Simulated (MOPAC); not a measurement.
# PM6 run of C6H12 (trans-4-Methyl-2-pentene)

Aim: the vertical ionisation energy of C6H12 (trans-4-Methyl-2-pentene) at PM6, from 2 runs. 

The calculation is run with MOPAC 23.2.5.

6 further runs of the same task are left out: 2 that didn't finish, 4 set aside as unsound or not needed.

## 1. The structure to begin with

C6H12 has 18 atoms, charge 0, and is taken as a singlet. As SMILES, `C/C=C/C(C)C`. Geometry: optimised at PM6. This is one conformer, not always the lowest.

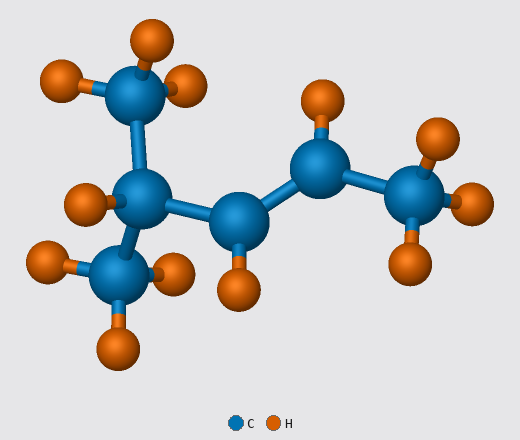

Viewed from a chosen angle; carbon blue, hydrogen orange.

## 2. Vibrational wavenumbers at PM6

Input file c6h12.mop:

```
PM6 CHARGE=0 THERMO FORCE AUX(PRECISION=6) T=10M THREADS=1
trans-4-Methyl-2-pentene, PM6

C 2.772550 1 0.509525 1 0.208930 1
C 1.287708 1 0.474706 1 0.361689 1
C 0.528964 1 -0.537038 1 -0.066981 1
C -0.972508 1 -0.635686 1 0.056402 1
C -1.598108 1 -0.572344 1 -1.346316 1
C -1.596708 1 0.425332 1 0.970811 1
H 3.173567 1 -0.377351 1 -0.298078 1
H 3.086261 1 1.386095 1 -0.374879 1
H 3.266511 1 0.574375 1 1.188397 1
H 0.867195 1 1.350034 1 0.857416 1
H 0.974317 1 -1.398099 1 -0.568677 1
H -1.202264 1 -1.641735 1 0.499430 1
H -1.372599 1 0.380501 1 -1.838458 1
H -1.218423 1 -1.371221 1 -1.991472 1
H -2.687256 1 -0.670916 1 -1.301022 1
H -1.458406 1 1.436297 1 0.572245 1
H -1.153248 1 0.397246 1 1.972031 1
H -2.674228 1 0.264587 1 1.082283 1
```

Run with:

```sh
$ mopac c6h12.mop
```

c6h12.out:

```text
MOPAC v23.2.5
PM6 CALCULATION RESULTS
[...]
           Empirical Formula: C6 H12  =    18 atoms
      MOLECULAR POINT GROUP   :   C1
[...]
 DIPOLE           X         Y         Z       TOTAL
 POINT-CHG.    -0.034    -0.060     0.026     0.074
 HYBRID        -0.091    -0.071    -0.120     0.167
 SUM           -0.125    -0.132    -0.094     0.204
          GRADIENT NORM =   0.03570
[...]
          ZERO POINT ENERGY      94.605 KCAL/MOL
[...]
 FREQUENCY            50.78         C  4 -- C  5         +13.2% (750.2%)      0.0%
[...]
 FREQUENCY            95.24         C  1 -- H  9         +29.5% (530.9%)      0.4%
[...]
 FREQUENCY          2757.51         C  2 -- H 10         +48.1% ( 69.6%)     99.9%
[...]
 FREQUENCY          2786.88         C  1 -- H  7         +35.3% ( 57.3%)     96.2%
[...]
 FREQUENCY          2789.69         C  6 -- H 18         +24.0% ( 47.2%)     96.0%
[...]
 FREQUENCY          2791.89         C  5 -- H 13         +24.0% ( 47.1%)     95.9%
[...]
   TEMP. (K)   PARTITION FUNCTION   H.O.F.    ENTHALPY  HEAT CAPACITY ENTROPY
                                   KCAL/MOL   CAL/MOLE    CAL/K/MOL  CAL/K/MOL
 298.00  VIB.     0.2385D+03                  3567.8610    23.3507    22.8518
         ROT.     0.1939D+06                   888.2803     2.9808    27.1756
         INT.     0.4626D+08                  4456.1413    26.3315    50.0274
         TRA.     0.7464D+27                  1480.4672     4.9680    39.2018
         TOT.                      -12.854    5936.6085    31.2995    89.2291
 200.00  VIB.     0.3186D+02                  1671.5061    15.7133    15.2361
         ROT.     0.1066D+06                   596.1613     2.9808    25.9869
[...]
           FORCE CONSTANT IN CARTESIAN COORDINATES (Millidynes/A)
    ATOM   CHEMICAL       X               Y               Z
   NUMBER   SYMBOL  FORCE CONSTANT  FORCE CONSTANT  FORCE CONSTANT
      1       C        7.672394        6.396391        6.001988
      2       C       10.068674       11.595343        2.311225
      3       C        9.749987       11.585849        2.390395
      4       C        7.879695        7.403455        6.964932
      5       C        6.491481        6.472818        6.767245
      6       C        6.586829        6.886402        6.422840
      7       H        1.313096        3.560442        0.524373
      8       H        1.175652        1.336146        2.811844
      9       H        1.175882        1.295527        2.851527
     10       H        1.435669        3.679198        0.362368
[...]
 * JOB ENDED NORMALLY *
[...]
```

Run time: 0.22 s. Hardware: 1 thread of Intel Xeon 6975P-C (Granite Rapids), shared host.

## 3. The doublet cation: the energy at PM6

Input file run.mop:

```
DISP UHF DOUBLET CHARGE=1 1SCF PM6 AUX(PRECISION=9) THREADS=1
job C6H12

C      2.772550 1     0.509525 1     0.208930 1
C      1.287708 1     0.474706 1     0.361689 1
C      0.528964 1    -0.537038 1    -0.066981 1
C     -0.972508 1    -0.635686 1     0.056402 1
C     -1.598108 1    -0.572344 1    -1.346316 1
C     -1.596708 1     0.425332 1     0.970811 1
H      3.173567 1    -0.377351 1    -0.298078 1
H      3.086261 1     1.386095 1    -0.374879 1
H      3.266511 1     0.574375 1     1.188397 1
H      0.867195 1     1.350034 1     0.857416 1
H      0.974317 1    -1.398099 1    -0.568677 1
H     -1.202264 1    -1.641735 1     0.499430 1
H     -1.372599 1     0.380501 1    -1.838458 1
H     -1.218423 1    -1.371221 1    -1.991472 1
H     -2.687256 1    -0.670916 1    -1.301022 1
H     -1.458406 1     1.436297 1     0.572245 1
H     -1.153248 1     0.397246 1     1.972031 1
H     -2.674228 1     0.264587 1     1.082283 1
```

Run with:

```sh
$ mopac run.mop
```

run.out, cut to the lines that bear on the results:

```text
MOPAC v23.2.5
PM6 CALCULATION RESULTS
[...]
           Empirical Formula: C6 H12  =    18 atoms
      MOLECULAR POINT GROUP   :   C1
[...]
     SCF FIELD WAS ACHIEVED
[...]
                              SUM =        194.75704 KCAL/MOL = FINAL HEAT OF FORMATION
          TOTAL ENERGY            =       -889.30274 EV
          ELECTRONIC ENERGY       =      -4118.02021 EV
          CORE-CORE REPULSION     =       3228.71747 EV
          COSMO AREA              =        147.17 SQUARE ANGSTROMS
          COSMO VOLUME            =        138.12 CUBIC ANGSTROMS
          IONIZATION POTENTIAL    =         16.138815 EV
          ALPHA SOMO LUMO (EV)    =        -16.139 -6.032
          BETA  SOMO LUMO (EV)    =        -16.409 -8.506
          NO. OF ALPHA ELECTRONS  =         18
          NO. OF BETA  ELECTRONS  =         17
          MOLECULAR WEIGHT        =         84.1608         POINT GROUP:  C1
[...]
                             CARTESIAN COORDINATES
   1    C        2.772550000     0.509525000     0.208930000
[...]
              NET ATOMIC CHARGES AND DIPOLE CONTRIBUTIONS
  ATOM NO.   TYPE          CHARGE      No. of ELECS.   s-Pop       p-Pop
    1          C          -0.542963        4.5430     1.09529     3.44767
    2          C           0.169970        3.8300     1.15558     2.67445
    3          C           0.051977        3.9480     1.17806     2.76996
    4          C          -0.063659        4.0637     1.09187     2.97179
    5          C          -0.461136        4.4611     1.08881     3.37232
    6          C          -0.500285        4.5003     1.08942     3.41087
    7          H           0.207755        0.7922     0.79225
    8          H           0.241461        0.7585     0.75854
    9          H           0.242145        0.7579     0.75786
   10          H           0.188262        0.8117     0.81174
   11          H           0.188973        0.8110     0.81103
   12          H           0.195710        0.8043     0.80429
[...]
 DIPOLE           X         Y         Z       TOTAL
 POINT-CHG.     3.041     0.165     0.277     3.058
 HYBRID         0.295     0.023     0.030     0.298
 SUM            3.336     0.188     0.308     3.356
[...]
                    (S**2)  =    0.752293
[...]
 * JOB ENDED NORMALLY *
[...]
```

It took 0.04 s on 1 thread of Intel Xeon 6975P-C (Granite Rapids), shared host.

## 4. What came out

At PM6:

```
                                          quantity           value
                     run 2, PM6: heat of formation  -12.9 kcal/mol
            run 2, PM6: lowest harmonic wavenumber         51 cm⁻¹
           run 2, PM6: highest harmonic wavenumber       2792 cm⁻¹
                     run 2, PM6: zero-point energy    395.8 kJ/mol
                      doublet cation: total energy    -32.68127 Eh
        doublet cation: HOMO energy (over α and β)       -16.14 eV
        doublet cation: LUMO energy (over α and β)        -8.51 eV
                 doublet cation: heat of formation  194.8 kcal/mol
                              doublet cation: ⟨S²⟩           0.752
vertical ionisation energy (to the doublet cation)        9.003 eV
```

In words: The vertical ionisation energy comes to 9.00 eV (869 kJ/mol). All 48 modes (run 2, PM6) are real, so the shape is a minimum at this level.
